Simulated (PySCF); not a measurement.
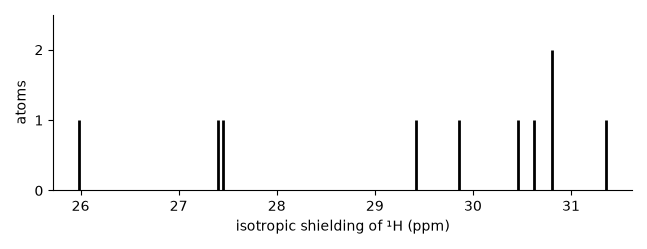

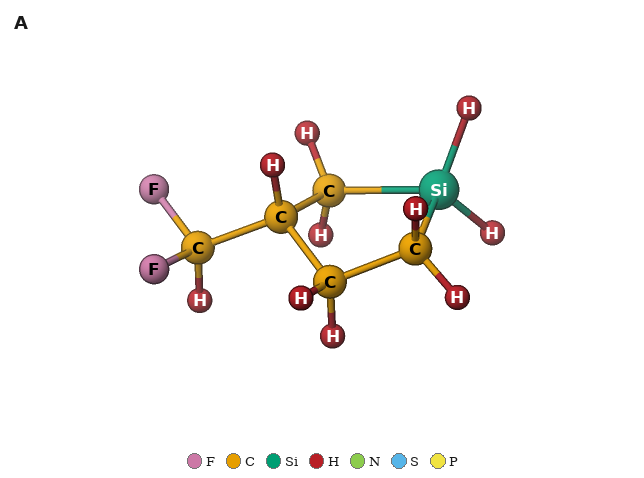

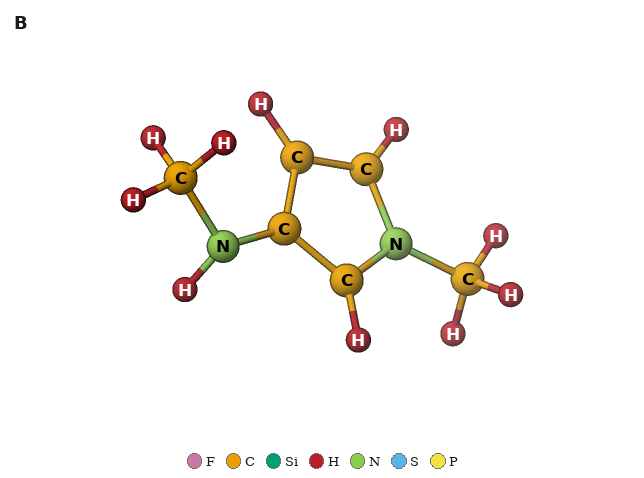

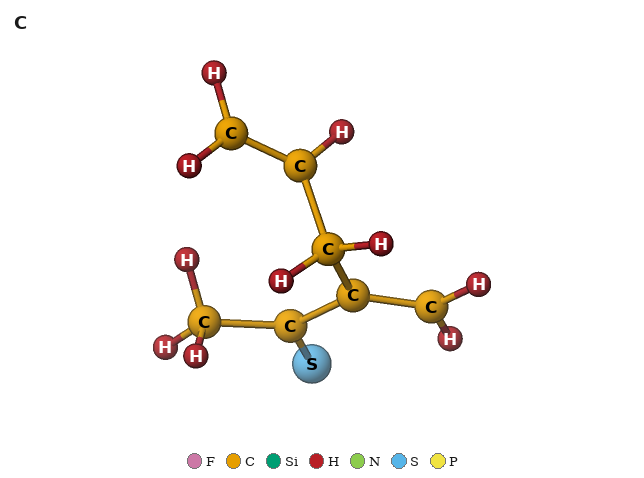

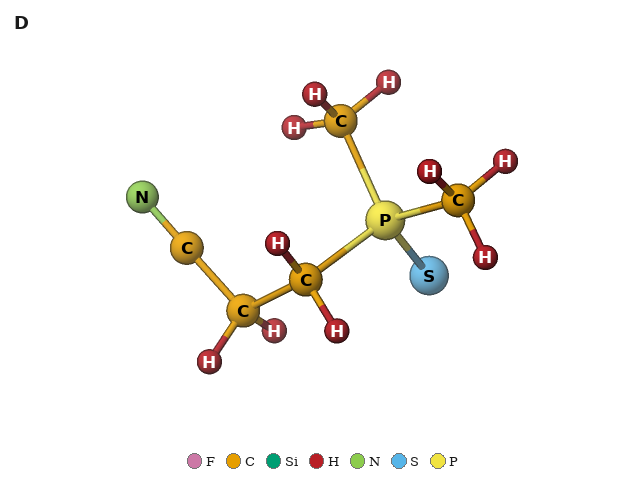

The sticks are computed shieldings of one of the molecules, for one fixed geometry (GFN2-xTB) with near-equal lines merged to their mean. Low shielding means a high chemical shift. Method: GIAO PBE0/pcSseg-1 NMR shielding, non-relativistic, gas phase (PySCF 2.14.0).

Which molecule gives this pattern?

A, `FC(F)[C@H]1CC[SiH2]C1`. Its 10 H atoms give lines at 25.99, 27.40, 27.45, 29.42, 29.86, 30.46, 30.62, 30.81 (2 atoms), 31.35 ppm.

The geometry is semi-empirical. Around P, Si such bond lengths and angles can be off by a tenth of an ångström or more and by several degrees, and values that hang on the shape move with them.

Time and hardware: 4 timed runs behind this (PBE0/pcSseg-1 NMR shielding; inputs of 18 atoms) needed 64 s to 2.1 min of wall time each, on one thread (processor not recorded).
